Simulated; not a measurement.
## Electronic structure of Ta₂SeS₃ in real space

```
Ta Se S
1.0
     3.36483    0.00000    0.00000
    -1.68241    2.91403    0.00000
     0.00000    0.00000   42.02026
Ta Se S
2 1 3
Direct
  0.00000 0.00000 0.20783
  0.00000 0.00000 0.35758
  0.33333 0.66667 0.39854
  0.33333 0.66667 0.17125
  0.66667 0.33333 0.24415
  0.66667 0.33333 0.32168
```

A structure generated by program, which may or may not match a known phase.

Level of theory: DFT PBE+D3(BJ), scalar-relativistic, plane waves, PAW.

Core electrons are frozen (PAW), and the valence fields are smoothed inside the atomic spheres.

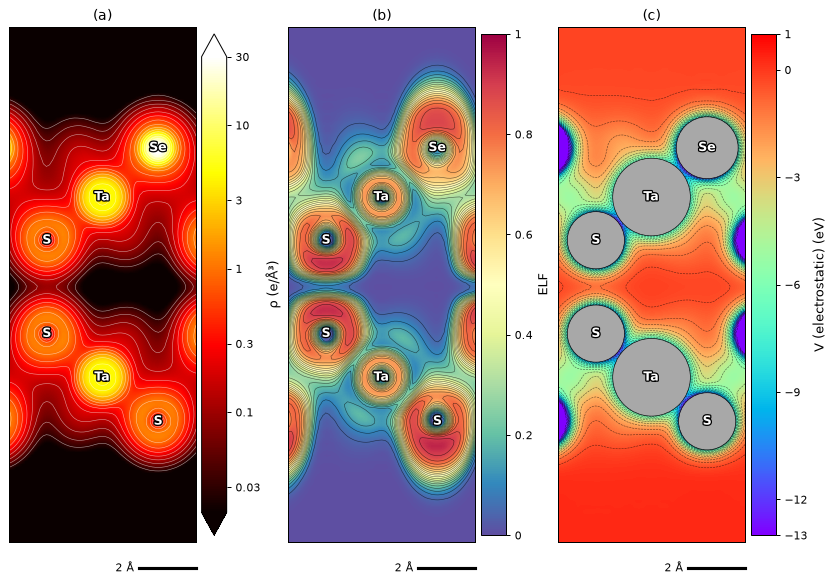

Figure 1. (a) valence charge density (pseudo); (b) ELF; (c) electrostatic potential (local pseudopotential plus Hartree) felt by an electron on the (110) plane of the calculation cell, a cut from vacuum to vacuum. Grey discs cover the atomic cores in the potential map.

Read the bonding off the picture.

The section cuts through Ta, Se and S sites.
Ta–S (2.46 Å): ρ is about 0.53 e/Å³ halfway; the ELF peaks at about 0.85 in the valence shell of S, 0.8 Å from its nucleus, and is about 0.40 at the midpoint.
Ta–Se (2.60 Å): the density is about 0.47 e/Å³ at the midpoint; the ELF is about 0.45 at the midpoint.
The density dies away to nearly zero in the vacuum.
The features right at Ta lie inside the PAW spheres, where the map follows smoothed inner orbitals and isn't to be read closely.
Outside the cores the potential energy rises away from the atoms and is highest in the vacuum; its zero is arbitrary.

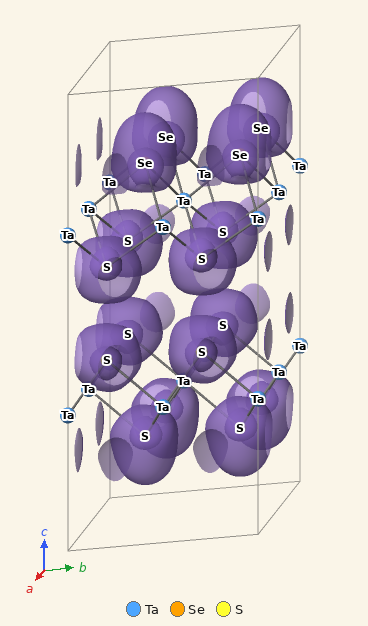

Figure 2. Isosurface of the ELF at 0.7 (purple), seen slightly off an axis. Core shells and regions of very low density are left out. Sticks mark near contacts.

Identify the bonds, lone pairs and shells in this picture.

At this value the surface marks out three regions wrapped around S (the valence shell of each) and one region wrapped around Se (its valence shell), counted in one cell of 6 atoms. Counts are for one cell; the picture repeats the cell along the surface.

Does the calculation give a band gap?

It is metallic or semimetallic at this level of theory: no gap opens.

The PBE+D3(BJ) cell relaxation behind this (6 atoms in its input) needed 5.4 min of wall time on one thread of Arm Neoverse N1, with a peak memory of 0.73 GiB. Command: `dft run input.yaml --threads 1 --pin off --max-ram 2560MiB --backend cpu --events-out ev --progress --plain --runs-dir out`. The host was shared, so the time is rough. The program was a development build.
